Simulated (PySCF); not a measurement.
# Single-point calculation of C$_{3}$H$_{4}$O (charge +1)

System: C$_{3}$H$_{4}$O, charge +1, multiplicity 2.
Method: wB97M-V/6-311+G**, UKS (PySCF 2.14.0).

The geometry is that of the parent species in another charge or spin state. The geometry comes from this level: PBE0-D4/def2-TZVP.

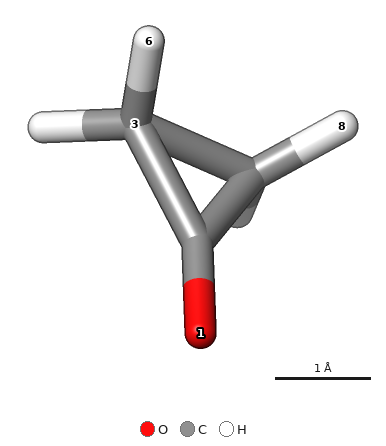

Fig. 1: The input geometry (stick view, seen at a tilt; atoms are numbered from 1 in the order of the input).

**Input file (job.py)**
```python
from pyscf import gto, dft

molecule = gto.Mole()
molecule.atom = '''
O     -3.526909     0.961323     1.633423
C     -1.544946     0.421088     0.715545
C      1.003501     1.225298     0.019918
C      0.021184    -1.504600    -0.494504
H      1.239717     2.470004    -1.592416
H      2.399895     1.469375     1.501557
H     -0.376433    -2.020949    -2.438710
H      0.783953    -3.021540     0.655187
'''
molecule.max_memory = 1860
molecule.charge = 1
molecule.basis = '6-311+g**'
molecule.verbose = 3
molecule.spin = 1
molecule.unit = 'bohr'
molecule.build()

ks = dft.UKS(molecule, xc='wb97m-v')
ks.grids.level = 5
ks.nlcgrids.level = 1
ks.conv_tol = 1e-10
ks.kernel()
if not ks.converged:
    ks = ks.newton().run(ks.mo_coeff, ks.mo_occ)

etot = ks.e_tot
print('E = %.10f Eh' % etot)
```

Launch command:
```bash
OMP_NUM_THREADS=1 python job.py
```

**Log**
```
WARN: HOMO -0.266196482482108 >= LUMO -0.266196482482108

converged SCF energy = -191.509914197902  <S^2> = 0.75772062  2S+1 = 2.0077058
E = -191.5099141979 Eh
```

**Summary**

```json
{"quantity": "outcome", "value": "converged"}
{"quantity": "total energy", "value": "−191.509914 hartree"}
{"quantity": "basis functions", "value": "112"}
{"quantity": "⟨S²⟩", "value": "0.758"}
{"quantity": "hardware", "value": "1 thread of Arm Neoverse V2, 24 GiB of memory available, shared host"}
{"quantity": "wall time", "value": "3.1 min"}
{"quantity": "peak memory", "value": "0.67 GiB"}
```

The record of the run, not the program, notes: dipole of an ion depends on the origin.
